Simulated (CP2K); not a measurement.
**SiH2O (oxosilane) at GFN1-xTB**

What is the energy change on altering one bond length of SiH2O (oxosilane) at GFN1-xTB? 

The calculation is run with CP2K 2026.2.

1 further run of the same task is left out (it didn't finish). Runs told in other sessions of the task aren't counted.

## Step 1: The molecule

SiH2O: 4 atoms, total charge 0, spin state singlet. SMILES: `O=[SiH2]`. The coordinates come from a PBE0-D4/def2-TZVP relaxation.

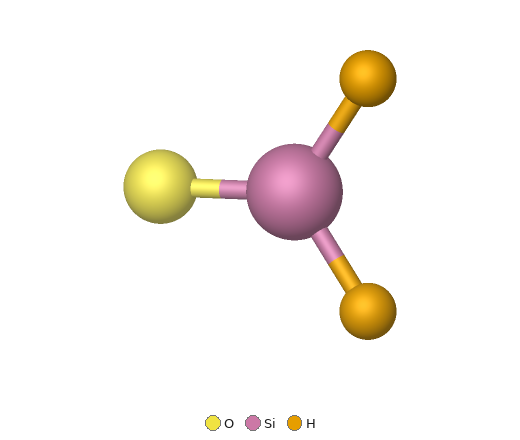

The structure, seen from a chosen angle (oxygen yellow, silicon pink, hydrogen amber).

## Step 2: The energy at GFN1-xTB

The input, calc.inp:

```
&GLOBAL
  PROJECT_NAME calc
  RUN_TYPE ENERGY
  PRINT_LEVEL MEDIUM
&END GLOBAL

&FORCE_EVAL
  METHOD Quickstep
  &DFT
    CHARGE 0
    MULTIPLICITY 1
    # Quickstep
    &QS
      METHOD XTB
      EPS_DEFAULT 1.0E-10
      &XTB
        GFN_TYPE 1
        CHECK_ATOMIC_CHARGES F
      &END XTB
    &END QS
    # cluster boundary conditions
    &POISSON
      PERIODIC NONE
      POISSON_SOLVER ANALYTIC
    &END POISSON
    &SCF
      SCF_GUESS ATOMIC
      EPS_SCF 1.0E-06
      MAX_SCF 80
      ADDED_MOS 8
      &DIAGONALIZATION
        ALGORITHM STANDARD
      &END DIAGONALIZATION
      &MIXING
        METHOD BROYDEN_MIXING
        ALPHA 0.4
        NBUFFER 8
      &END MIXING
    &END SCF
    # extra output
    &PRINT
      &MOMENTS
        PERIODIC F
        REFERENCE COM
        MAX_MOMENT 1
      &END MOMENTS
      &MO ON
        ENERGIES T
        OCCUPATION_NUMBERS T
        NDIGITS 6
        &EACH
          QS_SCF 0
        &END EACH
        ADD_LAST NUMERIC
      &END MO
      &HIRSHFELD OFF
      &END HIRSHFELD
    &END PRINT
  &END DFT
  # atoms, cell and kinds
  &SUBSYS
    # box in angstrom
    &CELL
      ABC [angstrom] 12.7 14.3 14.6
      PERIODIC NONE
    &END CELL
    &COORD
      O     -0.283200     0.413500     1.469500
      Si    -0.006700     0.009800     0.034900
      H      0.439900    -1.346000    -0.376200
      H     -0.150000     0.922700    -1.128300
    &END COORD
    &TOPOLOGY
      &CENTER_COORDINATES
      &END CENTER_COORDINATES
    &END TOPOLOGY
  &END SUBSYS
&END FORCE_EVAL
```

Launch:

```bash
OMP_NUM_THREADS=1 cp2k.psmp calc.inp > calc.out
```

The log of the run:

```text
CP2K| version string:                                       CP2K version 2026.2
[...]
 GLOBAL| Method name                                                        CP2K
[...]
 GLOBAL| Run type                                                         ENERGY
[...]
                             - Atoms:                                          4
[...]
                             - Spherical basis functions:                     17
[...]
 Number of electrons:                                                         12
[...]
     1 NoMix/Diag. 0.40E+00    0.0     1.62011536        -7.4157152879 -7.42E+00
[...]
    21 Broy./Diag. 0.40E+00    0.0     0.00000030        -7.6974322471  6.32E-07
  *** SCF run converged in    21 steps ***
[...]
 TB_DIPOLE| Moment [Debye]          0.56808088      -0.82946861      -2.94720352
 TB_DIPOLE| Derivative [a.u.]       0.00000000       0.00000000       0.00000000
[...]
 ENERGY| Total FORCE_EVAL ( QS ) energy [hartree]             -7.697432247148761
[...]
```

Run time: 0.8 s. Hardware: 1 thread of AMD EPYC 9B45 (Zen 5), shared host; peak memory 0.19 GiB.

## Step 3: The distorted shape, same level

Edit calc.inp of step 2 so:

```diff
@@ -1,3 +1,3 @@
 &GLOBAL
-  PROJECT_NAME calc
+  PROJECT calc
   RUN_TYPE ENERGY
@@ -7,3 +7,3 @@
 &FORCE_EVAL
-  METHOD Quickstep
+  METHOD QUICKSTEP
   &DFT
@@ -11,3 +11,2 @@
     MULTIPLICITY 1
-    # Quickstep
     &QS
@@ -20,3 +19,3 @@
     &END QS
-    # cluster boundary conditions
+    ! isolated system
     &POISSON
@@ -25,2 +24,3 @@
     &END POISSON
+    ! self-consistent field
     &SCF
@@ -39,3 +39,3 @@
     &END SCF
-    # extra output
+    ! extra output
     &PRINT
@@ -59,7 +59,7 @@
   &END DFT
-  # atoms, cell and kinds
+  ! structure
   &SUBSYS
-    # box in angstrom
+    ! vacuum box
     &CELL
-      ABC [angstrom] 12.7 14.3 14.6
+      ABC [angstrom] 12.7 15 15.5
       PERIODIC NONE
@@ -67,5 +67,5 @@
     &COORD
-      O     -0.283200     0.413500     1.469500
-      Si    -0.006700     0.009800     0.034900
-      H      0.439900    -1.346000    -0.376200
+      O     -0.168565    -0.316790     2.400022
+      Si     0.107935    -0.720490     0.965422
+      H      0.554535    -2.076290     0.554322
       H     -0.150000     0.922700    -1.128300
```

Launch:

```bash
OMP_NUM_THREADS=1 cp2k.psmp -i calc.inp > calc.out 2>&1
```

The log of the run:

```text
CP2K| version string:                                       CP2K version 2026.2
[...]
 GLOBAL| Method name                                                        CP2K
[...]
 GLOBAL| Run type                                                         ENERGY
[...]
                             - Atoms:                                          4
[...]
                             - Spherical basis functions:                     17
[...]
 Number of electrons:                                                         12
[...]
     1 NoMix/Diag. 0.40E+00    0.0     1.73387277        -7.2105299805 -7.21E+00
[...]
    30 Broy./Diag. 0.40E+00    0.0     0.00000031        -7.5734213230 -1.97E-05
  *** SCF run converged in    30 steps ***
[...]
 TB_DIPOLE| Moment [Debye]          0.75720339      -1.80442324      -2.03506279
 TB_DIPOLE| Derivative [a.u.]       0.00000000       0.00000000       0.00000000
[...]
 ENERGY| Total FORCE_EVAL ( QS ) energy [hartree]             -7.573421322980773
[...]
```

Wall time 0.78 s (1 thread of AMD EPYC 9B45 (Zen 5), shared host); peak memory 0.19 GiB.

## Step 4: Results

Level: GFN1-xTB.

| quantity | value |
| --- | --- |
| first shape: total energy | -7.69743 Eh |
| first shape: dipole moment (from atomic charges alone) | 3.11 D |
| first shape: HOMO energy | -12.87 eV |
| first shape: LUMO energy | -7.25 eV |
| first shape: HOMO–LUMO gap | 5.62 eV |
| first shape: dispersion energy | -1.66 kJ/mol |
| distorted shape: total energy | -7.57342 Eh |
| distorted shape: dipole moment (from atomic charges alone) | 2.82 D |
| distorted shape: HOMO energy | -11.28 eV |
| distorted shape: LUMO energy | -8.89 eV |
| distorted shape: HOMO–LUMO gap | 2.40 eV |
| distorted shape: dispersion energy | -1.90 kJ/mol |
| energy change with the Si2–H4 bond stretched from 1.486 to 2.674 Å | 3.375 eV |

**Reading.** One bond (distorted shape) is far stretched, which a spin-restricted single reference describes badly. With the Si2–H4 bond stretched from 1.486 to 2.674 Å the energy rises by 3.37 eV (326 kJ/mol). The first shape isn't relaxed at this level, so the change isn't measured from a minimum. A restricted reference can't describe the breaking bond well at this length. The dipole (first shape) comes from point charges on the atoms alone, without atomic dipoles, so it is partial. The dipole (distorted shape) comes from point charges on the atoms alone, without atomic dipoles, so it is partial.
